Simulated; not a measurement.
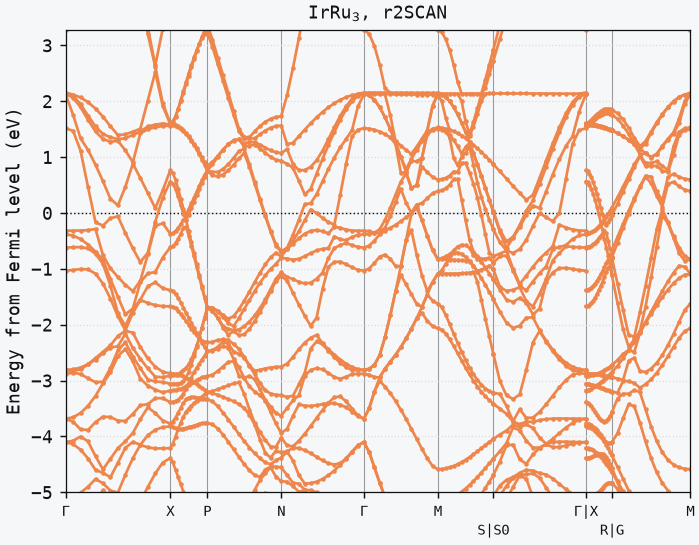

Band structure. Energies are counted from the Fermi level.

### What lattice type does the k path imply?

A body-centred tetragonal lattice: the path Γ–X–P–N–Γ–M–S|S0–Γ|X–R|G–M runs through the special points of its Brillouin zone.

System: IrRu$_{3}$, space group I4/mmm (No. 139), 4 atoms in the cell.

Method: DFT r2SCAN, scalar-relativistic, plane waves, PAW, no spin polarisation, 18×18×18 k mesh, 500 eV cutoff, Gaussian smearing of 0.1 eV.

### Metal, semiconductor or insulator?

A metal: bands cross the Fermi level along this path.

### On which lines of the path do bands cross the Fermi level?

Bands cross the Fermi level on every line of the path.

### Which levels at M lie nearest to the Fermi level?

At M the nearest levels lie 0.83 eV below and 0.39 eV above the Fermi level.

The structure is an invented one, so it need not be a known or stable phase. The cell is at −7 GPa in this functional. Spin-orbit coupling is left out, which matters for Ir.

The r2SCAN single point behind this (4 atoms in its input) took 2.8 min of wall time on one thread of Intel Xeon 6975P-C (Granite Rapids), with a peak memory of 1.9 GiB. The host was shared, so the time is rough. The program was a development build.
